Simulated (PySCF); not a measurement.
## CH$_{8}$ClNSi$_{2}$: NMR shielding calculation

CH$_{8}$ClNSi$_{2}$, SMILES N[SiH](Cl)C[SiH3], computed with GIAO PBE0/pcSseg-1 NMR shielding, non-relativistic, gas phase (PySCF 2.14.0).

The geometry comes from this level: PBE0-D3(BJ)/def2-SVP. Figures and captions count atoms from 1; the log counts them from 0 in places.

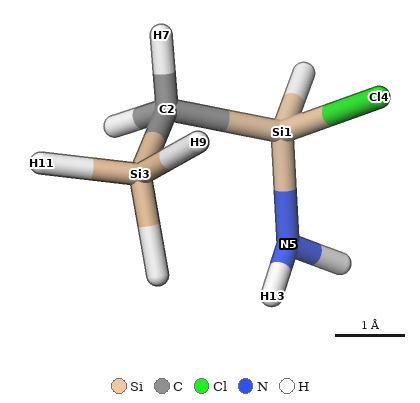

Figure 1. The structure as given in the input (stick view, seen at a tilt; atoms are numbered from 1 in the order of the input).

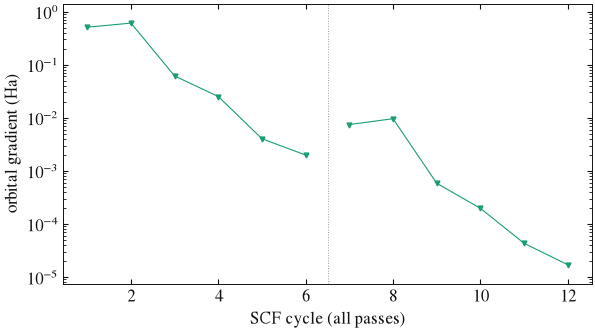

Figure 2. Convergence of the self-consistent field: orbital gradient against the SCF cycle. The dotted line marks the change from a coarse to the final integration grid. The first 6 cycles use a coarse grid, the final grid takes over at cycle 7, and the field converges after 12 cycles in all.

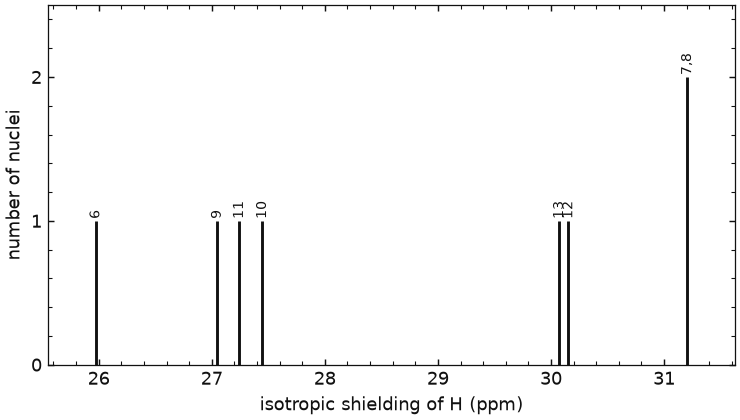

Figure 3. Isotropic shieldings of the hydrogen nuclei in this fixed geometry, labelled by atom number; shielding grows to the right, so chemical shift grows to the left. The least shielded is H6 (26.0 ppm), the most shielded H8 (31.2 ppm).

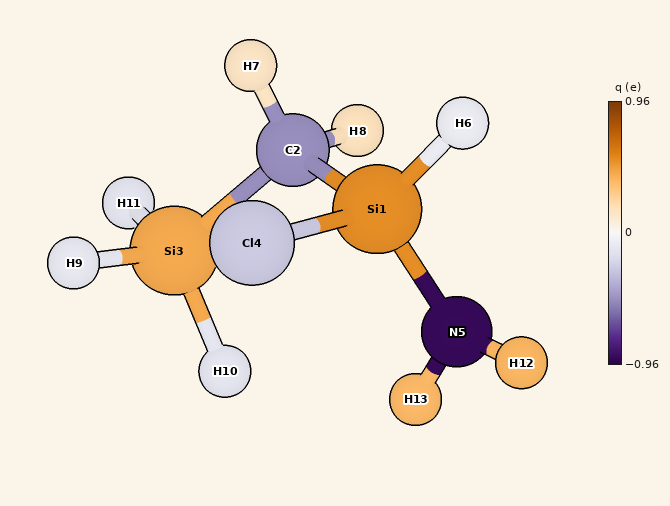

Figure 4. ESP-fitted charges, as the colour of each atom (ball-and-stick view, seen at a tilt; atoms are numbered from 1 in the order of the input). By element: Si +0.43 to +0.53, C −0.48, Cl −0.25, N −0.91 and H −0.12 to +0.39 e.

The input that produced these results follows, with the program's output.

## The input
```
{"job": {"kind": "nmr", "xc": "PBE0", "basis": "pcSseg-1"}, "charge": 0, "multiplicity": 1}
Si     1.500130     0.498791    -0.440250
C      0.001933     0.889000     0.596465
Si    -1.182041    -0.545498     0.898405
Cl     2.527055    -1.026922     0.562753
N      1.009189     0.079656    -2.029756
H      2.463226     1.625967    -0.557814
H      0.334599     1.271033     1.576479
H     -0.548799     1.702039     0.092445
H     -0.567571    -1.573130     1.787350
H     -1.539754    -1.196817    -0.402513
H     -2.445785    -0.053730     1.528144
H      1.703813     0.049104    -2.768209
H      0.303633    -0.635914    -2.170818
```

The first line tells a small driver script what to run in PySCF; the rest is the geometry in Å.

Command:
```bash
OMP_NUM_THREADS=1 python <driver script> task.json out
```

## What the program printed
```
coarse grid: 11984 points
cycle   1  E = -1136.3021837110  dE =  1.542e-01  |g| = 5.094e-01  |ddm| = 3.159e+00
cycle   2  E = -1136.2790903267  dE =  2.309e-02  |g| = 6.086e-01  |ddm| = 9.078e-01
cycle   3  E = -1136.3612347757  dE = -8.214e-02  |g| = 6.137e-02  |ddm| = 5.120e-01
cycle   4  E = -1136.3620322942  dE = -7.975e-04  |g| = 2.517e-02  |ddm| = 8.493e-02
cycle   5  E = -1136.3621631255  dE = -1.308e-04  |g| = 4.022e-03  |ddm| = 2.479e-02
cycle   6  E = -1136.3621665191  dE = -3.394e-06  |g| = 1.985e-03  |ddm| = 5.871e-03
final grid: 100776 points
cycle   7  E = -1136.3860269050  dE = -1.611e-05  |g| = 7.459e-03  |ddm| = 1.608e-02
cycle   8  E = -1136.3860174749  dE =  9.430e-06  |g| = 9.613e-03  |ddm| = 1.349e-02
cycle   9  E = -1136.3860397671  dE = -2.229e-05  |g| = 5.843e-04  |ddm| = 7.789e-03
cycle  10  E = -1136.3860398144  dE = -4.731e-08  |g| = 1.968e-04  |ddm| = 7.048e-04
cycle  11  E = -1136.3860398233  dE = -8.896e-09  |g| = 4.318e-05  |ddm| = 2.098e-04
cycle  12  E = -1136.3860398237  dE = -3.799e-10  |g| = 1.701e-05  |ddm| = 4.969e-05
converged SCF energy = -1136.3860398237

GIAO shielding tensors (ppm)
atom      isotropic    diamagn.    paramagn.     s11        s22        s33       span
  0 Si     353.422     878.205    -524.783    316.906    347.034    396.326     79.420
  1 C      189.410     259.448     -70.038    172.214    192.514    203.503     31.288
  2 Si     425.931     880.159    -454.228    402.091    412.075    463.626     61.534
  3 Cl     866.898    1149.278    -282.380    740.687    869.649    990.360    249.673
  4 N      227.919     318.568     -90.650    212.911    224.232    246.613     33.702
  5 H       25.973      27.361      -1.389     22.339     23.657     31.922      9.583
  6 H       31.191      30.947       0.244     26.924     28.229     38.418     11.494
  7 H       31.220      31.893      -0.673     26.223     28.053     39.383     13.160
  8 H       27.047      29.175      -2.127     23.051     26.610     31.480      8.429
  9 H       27.446      30.113      -2.666     23.448     26.976     31.914      8.466
 10 H       27.242      28.589      -1.347     23.654     24.790     33.283      9.629
 11 H       30.154      28.376       1.779     23.516     25.581     41.366     17.850
 12 H       30.072      32.465      -2.392     22.882     28.079     39.257     16.375
```

## Key numbers

- outcome: converged
- total energy: −1136.386040 hartree
- HOMO: −7.93 eV
- LUMO: 0.61 eV
- dipole moment: 2.04 D
- isotropic shielding, Si: 353.4 to 425.9 ppm
- isotropic shielding, C: 189.4 ppm
- isotropic shielding, Cl: 866.9 ppm
- isotropic shielding, N: 227.9 ppm
- isotropic shielding, H: 26.0 to 31.2 ppm
- hardware: 1 CPU thread, shared host
- wall time: 26 s
- peak memory: 0.83 GiB

Hardware used: one thread of Arm Neoverse V1. The machine was shared with other jobs.
